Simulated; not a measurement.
# Single-point calculation of Al$_{2}$Cu

- system: Al$_{2}$Cu (P-6m2, 6 atoms in the cell)
- method: DFT, PBE, plane waves, PAW, no spin polarisation

The structure was made by a generator, so it may or may not be a known phase. Figures and captions count atoms from 1; the log counts them from 0 in places.

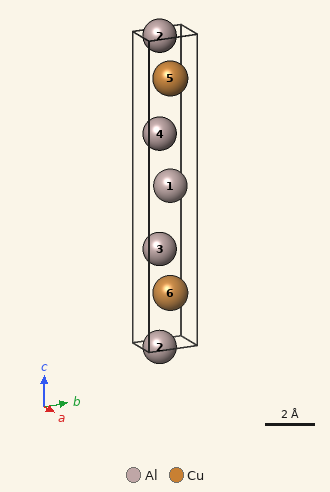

Fig. 1: The structure (spheres-only view of the cell of the calculation, seen slightly off an axis; atoms are numbered from 1 in the order of the input).

### Summary

```tsv
quantity	value
outcome	converged
space group (tolerance 0.01 Å)	P-6m2 (187)
electrons treated	50
free energy	−15400.6840 eV
Fermi energy	10.618 eV
gap on the k-point mesh	none (metallic)
pressure	0.04 GPa
largest force (length of the vector)	0.025 eV/Å
hardware	1 thread of Intel Xeon @ 2.50GHz (Skylake/Cascade Lake), 189 GiB of memory available, shared host
wall time	24 s
peak memory	0.39 GiB
```

### Notes

Settings chosen away from the usual ones: kpoints.mp_grid.grid set to [14, 14, 3] (from [18, 18, 4]). These settings are looser than, or depart from, a standard set-up, so the numbers are not reference values for this system.

### Input
```yaml
crystal:
  lattice:
    - [2.7951690129, 0.0, 0.0]
    - [-1.3975845065, 2.4206873731, 0.0]
    - [0.0, 0.0, 13.04964227]
  atoms:
    - { symbol: Al, position: [0.3333333333, 0.6666666667, 0.5] }
    - { symbol: Al, position: [0.6666666667, 0.3333333333, 0.0] }
    - { symbol: Al, position: [0.6666666667, 0.3333333333, 0.3147635277] }
    - { symbol: Al, position: [0.6666666667, 0.3333333333, 0.6852364723] }
    - { symbol: Cu, position: [0.3333333333, 0.6666666667, 0.8445442901] }
    - { symbol: Cu, position: [0.3333333333, 0.6666666667, 0.1554557099] }
basis:
  ecutwfc: 420
kpoints:
  mp_grid: { grid: [14, 14, 3] }
hamiltonian:
  xc: pbe
scf:
  occupations: { method: gaussian, width: 0.1 }
output:
  forces: true
  eigenvalues: true
  stress: true
```

Command:
```bash
dft run input.yaml --threads 1 --pin off --max-ram 2560MiB --backend cpu --events-out ev --progress --plain --runs-dir out
```

### Log
```
Engine: dft, x86_64-unknown-linux-gnu
Pseudopotentials: kind: paw
Pseudopotential: Al, paw, valence charge 3, recommended cutoff 420 eV (normal), Al.paw
Pseudopotential: Cu, paw, valence charge 19, recommended cutoff 420 eV (normal), Cu.paw
Functional definition: PBE
  parameter kappa = 0.804
  parameter beta = 0.06672455060314922
  exchange = pbe_x(kappa = kappa, mu = beta*pi^2/3)
  correlation = pbe_c(beta = beta)
Crystal: 6 atoms, lattice volume = 88.297 Å³
Basis set: ecut = 420 eV, 1735 PW (Γ), exchange–correlation on 40×40×180 points (8 copies of the dense FFT grid, shifted against one another)
Bands: 31, of which v1, the nominal top of the filled ones, is band 25 counted from 1 (24 counted from 0)
Symmetry: 12 space group operations
Space group: P-6m2 (ITA 187), of the structure as read, at distance tolerance 4.5e-5 Å
k-points: 48 of 588 (time reversal used)
Non-local potential: Al, projectors of the file, l = 0: 2, l = 1: 2, l = 2: 1
Non-local potential: Cu, projectors of the file, l = 0: 3, l = 1: 2, l = 2: 3, l = 3: 1
PAW form: soft (Blöchl's): semilocal exchange-correlation on the pseudo side does not see the compensation charge
PAW one-centre angular grid: Al, 110 points (default); XC on 64 Gauss nodes
PAW one-centre angular grid: Cu, 590 points (default); XC on 64 Gauss nodes
Initial density: superposition of atomic densities (neutral atoms: chi_scale 0, normalization atom), corrected by the library's trained network
Initial wavefunctions: pseudopotential atomic-orbital guess
Functional: x = pbe(κ = 0.804, μ = 0.2195149727645171), c = pbe(β = 0.06672455060314922)
SCF iter   1: F=—  HF=-15400.684587 eV  |F-HF|=—  |Δ(HF+E_count)|=         —  Δρ=1.92e-3  dr2=6.50e-3  ethr=1.77e-3  ⟨swp⟩=7.2  Hψ=7094  notcnv=0  defer=3
preconditioner: auto → Kerker (q_TF=auto, 2.482 Å⁻¹)  [metal: Δε(μ)=0.051 eV  Ē_g=7.171 eV  σ=0.100 eV  W_gap=0.28  n_scr=10 (ndim 8)  ℏωp=23.0 eV  f_vac=0.000  D(μ)=2.65/eV (n_scr^D=8)]
SCF iter   2: F=—  HF=-15400.684396 eV  |F-HF|=—  |Δ(HF+E_count)|=   1.91e-4  Δρ=1.24e-3  dr2=3.07e-3  ethr=1.30e-5  ⟨swp⟩=1.8  Hψ=1943  notcnv=0  defer=4
SCF iter   3: F=—  HF=-15400.684282 eV  |F-HF|=—  |Δ(HF+E_count)|=   1.14e-4  Δρ=1.27e-3  dr2=8.90e-4  ethr=6.14e-6  ⟨swp⟩=2.0  Hψ=2000  notcnv=0  defer=4
SCF iter   4: F=—  HF=-15400.684047 eV  |F-HF|=—  |Δ(HF+E_count)|=   2.35e-4  Δρ=1.69e-4  dr2=2.92e-5  ethr=1.78e-6  ⟨swp⟩=2.1  Hψ=2051  notcnv=0  defer=4
SCF iter   5: F=—  HF=-15400.684043 eV  |F-HF|=—  |Δ(HF+E_count)|=   3.61e-6  Δρ=4.90e-5  dr2=1.41e-6  ethr=5.84e-8  ⟨swp⟩=2.0  Hψ=2058  notcnv=0  defer=4
SCF iter   6: F=-15400.684043 eV  HF=-15400.684043 eV  |F-HF|=5.26e-8  |Δ(HF+E_count)|=   8.43e-8  Δρ=9.74e-6  dr2=9.62e-8  ethr=2.00e-10  ⟨swp⟩=6.6  Hψ=6811  notcnv=0
SCF 1 converged in 6 iterations: F = -15400.684043 eV  dr2 = 9.62e-8
  greatest PAW one-centre occupation: 1.000 electrons in one spin orbital (limit 2), on the Cu atom at site 5 (counted from 0), in its partial waves of l = 0
SCF converged after 6 iterations
Free energy (F): -15400.684043 eV
Harris-Foulkes:  -15400.684043 eV  (|F-HF|=5.26e-8)
Internal energy: -15400.670776 eV  (E = F + TS)
E sigma→0 (E₀):  -15400.677410 eV
Entropy (-TS):   -0.013267 eV (-2.211 meV/atom)
Fermi energy:    10.617554 eV
--- Per-component energies (eV) ---
  E_band       = -907.427484
  E_kinetic    = 691.694346
  E_local      = -17563.129255  (includes V_loc(G=0)·N_el)
  E_nonlocal   = 819.422476
  E_hartree    = 8204.721564
  E_xc         = -338.652623
  E_vxc        = -347.743751  (∫ρ·V_xc dr)
  E_paw        = -5194.445470  (= ΣΔE_a)
  E_vpaw       = -917.084531  (= ΣTr[D̂ρ^β])
  E_aug_tail   = 0.000600  (compensation charges beyond the density's cutoff)
  E_ewald      = -2020.282413
  E_smearing   = -0.013267  (= −TS)
  E_closure    = -0.000000  (closes the sum)
  Σ components = -15400.684043   (vs F -15400.684043, Δ=0.00e0)
--- Forces (eV/Å), atoms counted from 1 ---
  atom   1  Al    -0.00000000    -0.00000000     0.00000000
  atom   2  Al    -0.00000000    -0.00000000     0.00000000
  atom   3  Al    -0.00000000     0.00000000     0.02479199
  atom   4  Al    -0.00000000     0.00000000    -0.02479199
  atom   5  Cu     0.00000000     0.00000000     0.00046199
  atom   6  Cu     0.00000000     0.00000000    -0.00046199
  max |Σ_I F_I| component: 7.75e-17 eV/Å
--- Stress (GPa, compression-positive) ---
        0.117797       0.000000       0.000000
        0.000000       0.117797       0.000000
        0.000000       0.000000      -0.116466
  P = ⅓ Tr σ = 0.0397 GPa (0.397 kbar)
--- Band table (eV; the first three rows and the last of 48) ---
  k-point 0: bands = ["-102.7105", "-102.7105", "-60.1869", "-60.1868", "-60.0080", "-60.0080", "-60.0080", "-60.0080", "-0.4369", "0.3011", "0.5666", "2.8296", "3.5124", "5.8218", "6.5599", "7.1534", "7.1534", "7.1559", "7.1559", "7.2092", "7.4630", "7.4630", "7.4809", "7.4809", "8.8642", "13.7142", "14.0758", "19.9132", "21.8555", "22.3992", "22.3992"]
  k-point 1: bands = ["-102.7105", "-102.7105", "-60.1869", "-60.1869", "-60.0080", "-60.0080", "-60.0080", "-60.0080", "-0.3519", "-0.0330", "1.0117", "2.2066", "4.3297", "5.3793", "6.5543", "6.9193", "7.1534", "7.1534", "7.1559", "7.1559", "7.4630", "7.4630", "7.4809", "7.4809", "9.6446", "12.1112", "15.9343", "18.3895", "22.4644", "22.4644", "22.6136"]
  k-point 2: bands = ["-102.7104", "-102.7104", "-60.1868", "-60.1867", "-60.0094", "-60.0094", "-60.0084", "-60.0084", "-0.3075", "0.4271", "0.6946", "2.9466", "3.6415", "5.8918", "6.5948", "7.0303", "7.1229", "7.1274", "7.1924", "7.1950", "7.4312", "7.4523", "7.4709", "7.7503", "8.9593", "13.8310", "14.1789", "19.7472", "20.4125", "21.1522", "21.1991"]
  k-point 47: bands = ["-102.7079", "-102.7079", "-60.1835", "-60.1835", "-60.0291", "-60.0291", "-60.0251", "-60.0251", "5.9629", "6.0061", "6.3074", "6.3796", "6.4273", "6.4661", "6.6454", "6.6900", "6.7508", "6.9298", "7.6329", "7.8274", "8.4467", "8.8868", "9.1276", "9.2429", "9.8724", "10.4348", "10.6817", "10.8640", "11.4487", "12.1814", "12.8569"]
```
